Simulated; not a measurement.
## Single-point calculation of Ti$_{3}$O

System: Ti$_{3}$O (Pm-3m, 4 atoms in the cell).
Method: DFT PBE, scalar-relativistic, plane waves, PAW, spin-polarised.

The structure was made by swapping elements on the sites of another compound; it need not be a known phase. It belongs to a series of runs on one base structure; here: Cu3Au (L1_2) type (Pm-3m, No. 221). Figures and captions count atoms from 1; the log counts them from 0 in places.

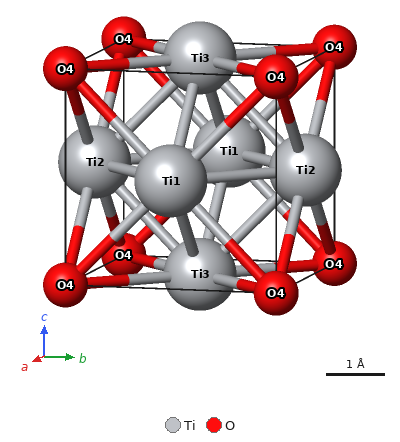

Figure 1. The input geometry (ball-and-stick view of the cell of the calculation, seen slightly off an axis; atoms are numbered from 1 in the order of the input). Near neighbours in the crystal (not all of them lie inside the picture): Ti has 4 O at 2.69 Å and 8 Ti at 2.69 Å; O has 12 Ti at 2.69 Å.

## Input
```yaml
crystal:
  lattice:
    - [3.8102215056, 0.0, 0.0]
    - [0.0, 3.8102215056, 0.0]
    - [0.0, 0.0, 3.8102215056]
  atoms:
    - { symbol: Ti, position: [0.0, 0.5, 0.5], spin: 1.0 }
    - { symbol: Ti, position: [0.5, 0.0, 0.5], spin: 1.0 }
    - { symbol: Ti, position: [0.5, 0.5, 0.0], spin: 1.0 }
    - { symbol: O, position: [0.0, 0.0, 0.0] }
basis:
  ecutwfc: 420
kpoints:
  mp_grid: { grid: [6, 6, 6] }
hamiltonian:
  xc: pbe
scf:
  occupations: { method: gaussian, width: 0.1 }
  lower_state_search: "off"
output:
  forces: true
  stress: true
  eigenvalues: true
  populations: true
magnetization:
  spin_polarized: true
```

Hardware: 1 thread of Intel Xeon (Sapphire Rapids), 176 GiB of memory available, shared host.

Launch command:
```bash
dft run input.yaml --threads 1 --pin off --max-ram 2560MiB --backend cpu --events-out ev --progress --plain --runs-dir out
```

## The program's output
```
Engine: dft, x86_64-unknown-linux-gnu
Pseudopotentials: kind: paw
Pseudopotential: Ti, paw, valence charge 12, recommended cutoff 420 eV (normal), Ti.paw
Pseudopotential: O, paw, valence charge 6, recommended cutoff 420 eV (normal), O.paw
Functional definition: PBE
  parameter kappa = 0.804
  parameter beta = 0.06672455060314922
  exchange = pbe_x(kappa = kappa, mu = beta*pi^2/3)
  correlation = pbe_c(beta = beta)
Crystal: 4 atoms, lattice volume = 55.316 Å³
Basis set: ecut = 420 eV, 1045 PW (Γ), exchange–correlation on 54×54×54 points (8 copies of the dense FFT grid, shifted against one another)
Bands: 27, of which v1, the nominal top of the filled ones, is band 21 counted from 1 (20 counted from 0)
Symmetry: 48 space group operations
Space group: Pm-3m (ITA 221), of the structure as read, at distance tolerance 3.8e-5 Å
Magnetic group: BNS 221.92 (UNI 1594), of the structure as read, at distance tolerance 3.8e-5 Å
k-points: 20 of 216
Non-local potential: Ti, projectors of the file, l = 0: 3, l = 1: 2, l = 2: 3, l = 3: 1
Non-local potential: O, projectors of the file, l = 0: 2, l = 1: 2, l = 2: 1
PAW form: soft (Blöchl's): semilocal exchange-correlation on the pseudo side does not see the compensation charge
PAW one-centre angular grid: Ti, 590 points (default); XC on 64 Gauss nodes
PAW one-centre angular grid: O, 110 points (default); XC on 64 Gauss nodes
Initial density: superposition of atomic densities (chi_scale 0.1, normalization cell, long waves kept (reshape's long-wave potential 0.01 eV rms))
Starting moments: Σ|m| = 3 μB on 3 of 4 sites
Initial wavefunctions: pseudopotential atomic-orbital guess
Functional: x = pbe(κ = 0.804, μ = 0.2195149727645171), c = pbe(β = 0.06672455060314922)
SCF iter   1: F=—  HF=-8075.493398 eV  |F-HF|=—  |Δ(HF+E_count)|=         —  Δρ=1.72e-1 (↑1.57e-1 ↓1.72e-1)  dr2=9.08e1  dr2_m=5.81e-1  M=1.748 μB ∫|m|=1.850 μB  β_m=0.30  ethr=3.10e-3  ⟨swp⟩=4.8  Hψ=4256  notcnv=0
preconditioner: auto → Kerker (q_TF=auto, 2.606 Å⁻¹)  [metal: Δε(μ)=0.012 eV  Ē_g=4.408 eV  σ=0.100 eV  W_gap=0.07  n_scr=18 (ndim 8)  ℏωp=21.2 eV  f_vac=0.000  D(μ)=3.55/eV (n_scr^D=32)]
spin=Collinear: Kerker preconditioning applied to the charge; magnetization (m = ρ↑ − ρ↓) channel mixes plain (no charge-response kernel on spin).
SCF iter   2: F=—  HF=-8064.852562 eV  |F-HF|=—  |Δ(HF+E_count)|=    1.06e1  Δρ=4.54e-2 (↑4.54e-2 ↓4.40e-2)  dr2=4.28e0  dr2_m=5.36e-1  M=1.442 μB ∫|m|=1.484 μB  β_m=0.30  ethr=3.10e-3  ⟨swp⟩=4.6  Hψ=2892  notcnv=0  defer=29
SCF iter   3: F=—  HF=-8064.421309 eV  |F-HF|=—  |Δ(HF+E_count)|=   4.31e-1  Δρ=3.44e-2 (↑3.44e-2 ↓3.37e-2)  dr2=2.52e0  dr2_m=3.13e-1  M=1.363 μB ∫|m|=1.379 μB  β_m=0.30  ethr=3.10e-3  ⟨swp⟩=2.3  Hψ=1592  notcnv=0  defer=23
SCF iter   4: F=—  HF=-8063.680139 eV  |F-HF|=—  |Δ(HF+E_count)|=   7.41e-1  Δρ=2.08e-2 (↑1.72e-2 ↓2.08e-2)  dr2=7.23e-2  dr2_m=1.48e-1  M=1.462 μB ∫|m|=1.462 μB  β_m=0.30  ethr=3.10e-3  ⟨swp⟩=4.1  Hψ=2328  notcnv=0  defer=26
SCF iter   5: F=—  HF=-8063.695591 eV  |F-HF|=—  |Δ(HF+E_count)|=   1.55e-2  Δρ=1.47e-2 (↑1.47e-2 ↓1.47e-2)  dr2=2.56e-2  dr2_m=9.63e-2  M=1.373 μB ∫|m|=1.374 μB  β_m=0.30  ethr=1.72e-4  ⟨swp⟩=2.4  Hψ=1769  notcnv=0  defer=28
SCF iter   6: F=—  HF=-8063.711192 eV  |F-HF|=—  |Δ(HF+E_count)|=   1.56e-2  Δρ=1.23e-2 (↑1.23e-2 ↓1.04e-2)  dr2=3.35e-3  dr2_m=6.43e-2  M=1.284 μB ∫|m|=1.284 μB  β_m=0.30  ethr=6.10e-5  ⟨swp⟩=2.5  Hψ=1912  notcnv=0  defer=28
Mixer restart at iter 6: flushing history
spin-set hold released at iteration 6 (site moments contracting): the magnetisation degrees of freedom join the quasi-Newton model from the next iteration; the mixer history was flushed
SCF iter   7: F=—  HF=-8063.721233 eV  |F-HF|=—  |Δ(HF+E_count)|=   1.00e-2  Δρ=9.57e-3 (↑9.57e-3 ↓8.36e-3)  dr2=1.67e-3  dr2_m=4.00e-2  M=1.229 μB ∫|m|=1.229 μB  β_m=0.60  ethr=7.98e-6  ⟨swp⟩=2.0  Hψ=1446  notcnv=0  defer=28
SCF iter   8: F=—  HF=-8063.739329 eV  |F-HF|=—  |Δ(HF+E_count)|=   1.81e-2  Δρ=2.01e-3 (↑2.01e-3 ↓1.83e-3)  dr2=6.31e-5  dr2_m=1.84e-3  M=0.973 μB ∫|m|=0.973 μB  β_m=0.82  ethr=3.98e-6  ⟨swp⟩=2.2  Hψ=1983  notcnv=0  defer=28
SCF iter   9: F=—  HF=-8063.742434 eV  |F-HF|=—  |Δ(HF+E_count)|=   3.11e-3  Δρ=1.09e-3 (↑1.09e-3 ↓1.09e-3)  dr2=2.05e-5  dr2_m=5.91e-4  M=0.821 μB ∫|m|=0.821 μB  β_m=0.91  ethr=1.50e-7  ⟨swp⟩=2.6  Hψ=1998  notcnv=0  defer=28
SCF iter  10: F=—  HF=-8063.746179 eV  |F-HF|=—  |Δ(HF+E_count)|=   3.74e-3  Δρ=4.13e-4 (↑3.99e-4 ↓4.13e-4)  dr2=1.46e-4  dr2_m=4.35e-5  M=0.532 μB ∫|m|=0.532 μB  β_m=0.93  ethr=4.89e-8  ⟨swp⟩=3.2  Hψ=2285  notcnv=0  defer=28
SCF iter  11: F=—  HF=-8063.746448 eV  |F-HF|=—  |Δ(HF+E_count)|=   2.69e-4  Δρ=4.55e-4 (↑3.89e-4 ↓4.55e-4)  dr2=3.27e-4  dr2_m=1.83e-5  M=0.474 μB ∫|m|=0.474 μB  β_m=0.84  ethr=4.89e-8  ⟨swp⟩=3.0  Hψ=2158  notcnv=0  defer=27
SCF iter  12: F=—  HF=-8063.746466 eV  |F-HF|=—  |Δ(HF+E_count)|=   1.84e-5  Δρ=1.92e-4 (↑1.43e-4 ↓1.92e-4)  dr2=3.20e-5  dr2_m=7.80e-6  M=0.462 μB ∫|m|=0.462 μB  β_m=0.92  ethr=4.89e-8  ⟨swp⟩=2.2  Hψ=1859  notcnv=0  defer=27
SCF iter  13: F=—  HF=-8063.746504 eV  |F-HF|=—  |Δ(HF+E_count)|=   3.78e-5  Δρ=6.92e-5 (↑6.92e-5 ↓5.39e-5)  dr2=1.99e-6  dr2_m=1.43e-6  M=0.438 μB ∫|m|=0.438 μB  β_m=0.95  ethr=4.89e-8  ⟨swp⟩=2.1  Hψ=1922  notcnv=0  defer=27
SCF iter  14: F=—  HF=-8063.746510 eV  |F-HF|=—  |Δ(HF+E_count)|=   5.95e-6  Δρ=2.50e-5 (↑1.60e-5 ↓2.50e-5)  dr2=9.22e-8  dr2_m=1.96e-7  M=0.427 μB ∫|m|=0.427 μB  β_m=0.98  ethr=2.38e-10  ⟨swp⟩=6.8  Hψ=5627  notcnv=0
iter 15 did not close the SCF: its close was put off for a magnetic moment that had not settled (scf_convergence_deferred on its scf_iter line)
SCF iter  15: F=-8063.746511 eV  HF=-8063.746511 eV  |F-HF|=3.07e-9  |Δ(HF+E_count)|=   6.60e-7  Δρ=6.29e-6 (↑6.29e-6 ↓4.06e-6)  dr2=1.87e-8  dr2_m=1.11e-8  M=0.422 μB ∫|m|=0.422 μB  β_m=0.99  ethr=2.19e-10  ⟨swp⟩=5.0  Hψ=4148  notcnv=0
iter 16 did not close the SCF: its close was put off for a magnetic moment that had not settled (scf_convergence_deferred on its scf_iter line)
SCF iter  16: F=-8063.746511 eV  HF=-8063.746511 eV  |F-HF|=1.40e-9  |Δ(HF+E_count)|=   1.97e-8  Δρ=3.25e-6 (↑2.02e-6 ↓3.25e-6)  dr2=2.17e-9  dr2_m=3.25e-9  M=0.422 μB ∫|m|=0.422 μB  β_m=0.99  ethr=4.46e-11  ⟨swp⟩=1.9  Hψ=3236  notcnv=0
iter 17 did not close the SCF: its close was put off for a magnetic moment that had not settled (scf_convergence_deferred on its scf_iter line)
SCF iter  17: F=-8063.746511 eV  HF=-8063.746511 eV  |F-HF|=2.33e-10  |Δ(HF+E_count)|=   1.82e-8  Δρ=9.35e-7 (↑2.84e-7 ↓9.35e-7)  dr2=4.56e-10  dr2_m=1.57e-10  M=0.423 μB ∫|m|=0.423 μB  β_m=1.00  ethr=5.17e-12  ⟨swp⟩=1.0  Hψ=3287  notcnv=0
SCF iter  18: F=-8063.746511 eV  HF=-8063.746511 eV  |F-HF|=5.46e-11  |Δ(HF+E_count)|=  1.53e-10  Δρ=2.88e-7 (↑2.67e-7 ↓2.88e-7)  dr2=1.52e-12  dr2_m=3.83e-11  M=0.423 μB ∫|m|=0.423 μB  ethr=1.09e-12  ⟨swp⟩=1.0  Hψ=3136  notcnv=0
SCF 1 converged in 18 iterations: F = -8063.746511 eV  dr2 = 1.52e-12
  greatest PAW one-centre occupation: 0.999 electrons in one spin orbital (limit 2), on the Ti atom at site 2 (counted from 0), in its partial waves of l = 0
```

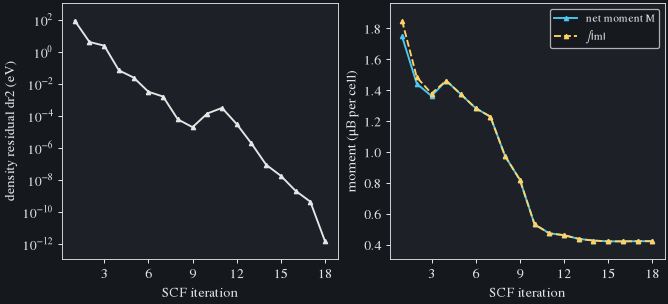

Figure 2. Convergence of the self-consistent field: density residual dr2 and magnetic moment against the SCF iteration. The residual falls unevenly and jumps up by a factor of two or more 2 times on the way down. The net moment goes from 1.7 to 0.4 μB per cell.

```
SCF converged after 18 iterations
Magnetization: 0.4234 μB (21.2117 up, 20.7883 down)
Absolute magnetization: 0.4234 μB (∫|ρ↑−ρ↓|, with the PAW one-centre terms)
Spin contamination: 0.0058 ħ² per cell (⟨S²⟩ above its minimum at these occupations)
Per-site moments (μB) at R_I (Å): [(0.1004541992578727, 1.111371304078438), (0.10045419925787277, 1.111371304078438), (0.10045419925787255, 1.111371304078438), (0.01622651732890308, 1.111371304078438)]
Free energy (F): -8063.746511 eV
Harris-Foulkes:  -8063.746511 eV  (|F-HF|=5.46e-11)
Internal energy: -8063.715118 eV  (E = F + TS)
E sigma→0 (E₀):  -8063.730815 eV
Entropy (-TS):   -0.031392 eV (-7.848 meV/atom)
Fermi energy:    14.081812 eV
--- Per-component energies (eV) ---
  E_band       = -415.543867
  E_kinetic    = 998.668177
  E_local      = -2591.449071  (includes V_loc(G=0)·N_el)
  E_nonlocal   = 78.830098
  E_hartree    = 1056.760158
  E_xc         = -367.174801
  E_vxc        = -461.365153  (∫ρ·V_xc dr)
  E_paw        = -3303.671974  (= ΣΔE_a)
  E_vpaw       = -553.750670  (= ΣTr[D̂ρ^β])
  E_aug_tail   = 0.002486  (compensation charges beyond the density's cutoff)
  E_ewald      = -3935.680191
  E_smearing   = -0.031392  (= −TS)
  E_closure    = -0.000000  (closes the sum)
  Σ components = -8063.746511   (vs F -8063.746511, Δ=0.00e0)
--- Forces (eV/Å), atoms counted from 1 ---
  atom   1  Ti     0.00000000     0.00000000     0.00000000
  atom   2  Ti    -0.00000000    -0.00000000    -0.00000000
  atom   3  Ti     0.00000000     0.00000000     0.00000000
  atom   4  O      0.00000000    -0.00000000    -0.00000000
  max |Σ_I F_I| component: 5.17e-29 eV/Å
--- Stress (GPa, compression-positive) ---
        1.978347       0.000000       0.000000
       -0.000000       1.978347       0.000000
        0.000000       0.000000       1.978347
  P = ⅓ Tr σ = 1.9783 GPa (19.783 kbar)
--- Band table (eV; the first three rows and the last of 40) ---
  k-point 0 ↑: bands = ["-42.5532", "-42.2573", "-42.2573", "-19.1564", "-19.1564", "-19.1564", "-18.6987", "-18.6987", "-18.6987", "-18.2012", "-18.2012", "-18.2012", "-4.8299", "9.3255", "9.7525", "9.7525", "9.7525", "12.1269", "12.1269", "12.2496", "12.5039", "12.5039", "12.5039", "16.2313", "16.2313", "16.2313", "17.6874"]
  k-point 1 ↑: bands = ["-42.5357", "-42.2748", "-42.2570", "-19.1231", "-19.1231", "-19.1115", "-18.7110", "-18.7110", "-18.7047", "-18.2643", "-18.2248", "-18.2248", "-4.7920", "8.8224", "9.6222", "9.6222", "10.0054", "12.4233", "12.4378", "12.6077", "12.8240", "12.8240", "12.8750", "16.0526", "16.3548", "16.3548", "17.3657"]
  k-point 2 ↑: bands = ["-42.4908", "-42.3200", "-42.2564", "-19.0408", "-19.0408", "-18.9938", "-18.7501", "-18.7501", "-18.7165", "-18.4182", "-18.2730", "-18.2730", "-4.7151", "8.0671", "9.4022", "9.4022", "10.7791", "12.8496", "13.1078", "13.1744", "13.6418", "13.6418", "13.8045", "15.6646", "16.1525", "16.1525", "16.5428"]
  k-point 19 ↓: bands = ["-42.2623", "-42.2623", "-42.2623", "-19.2510", "-19.0824", "-19.0824", "-19.0824", "-18.2980", "-18.2980", "-18.2980", "-18.0582", "-18.0582", "-4.6527", "9.1668", "9.1668", "9.1668", "11.9926", "11.9926", "11.9926", "13.4759", "14.7269", "14.7269", "14.7269", "15.7024", "16.2996", "16.2996", "16.2996"]
--- Löwdin populations: 4 sites ---
  site symbol       q [e]    m [muB]
     0     Ti     11.6689     0.1335
     1     Ti     11.6689     0.1335
     2     Ti     11.6689     0.1335
     3      O      6.7621     0.0141
  spilling = 0.005503 (of n_electrons = 42.000000)
```

## File populations.tsv
```
# site	symbol	l	j	q_up	q_dn
# orbitals = lowdin
# n_electrons = 42.000000
# spilling = 0.005503
0	Ti	0_3S	-	0.954755	0.954482
0	Ti	0_4S	-	0.374434	0.365966
0	Ti	1_3P	-	2.988275	2.987462
0	Ti	2_3D	-	1.583728	1.459810
1	Ti	0_3S	-	0.954755	0.954482
1	Ti	0_4S	-	0.374434	0.365966
1	Ti	1_3P	-	2.988275	2.987462
1	Ti	2_3D	-	1.583728	1.459810
2	Ti	0_3S	-	0.954755	0.954482
2	Ti	0_4S	-	0.374434	0.365966
2	Ti	1_3P	-	2.988275	2.987462
2	Ti	2_3D	-	1.583728	1.459810
3	O	0_2S	-	0.966954	0.961777
3	O	1_2P	-	2.421185	2.412227
```

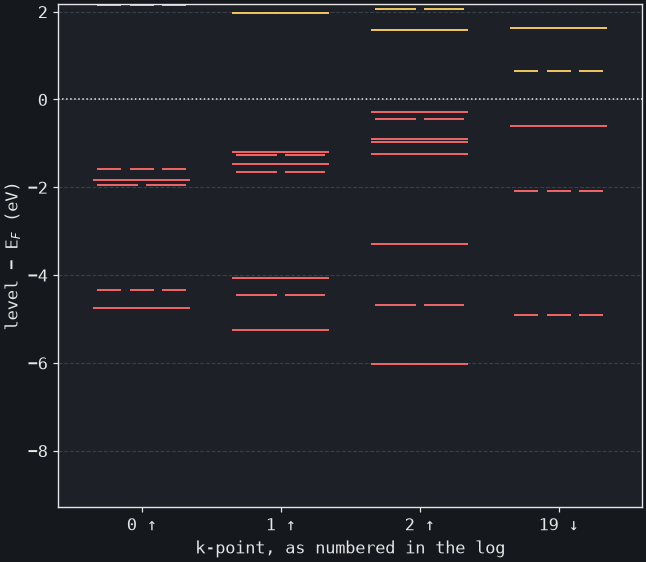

Figure 3. Kohn–Sham levels near the Fermi level (dotted) at the few k-points that the log prints; levels within 0.02 eV of each other stand side by side. The system is metallic on the full mesh.

## Key numbers

- outcome: converged
- space group (tolerance 0.01 Å): Pm-3m (221)
- electrons treated: 42
- free energy: −8063.7465 eV
- Fermi energy: 14.082 eV
- gap on the k-point mesh: none (metallic)
- net moment of the cell: 0.42 μB
- integrated absolute moment: 0.42 μB
- pressure: 1.98 GPa
- largest force (length of the vector): under 0.001 eV/Å
- wall time: 6 s
- peak memory: 0.38 GiB
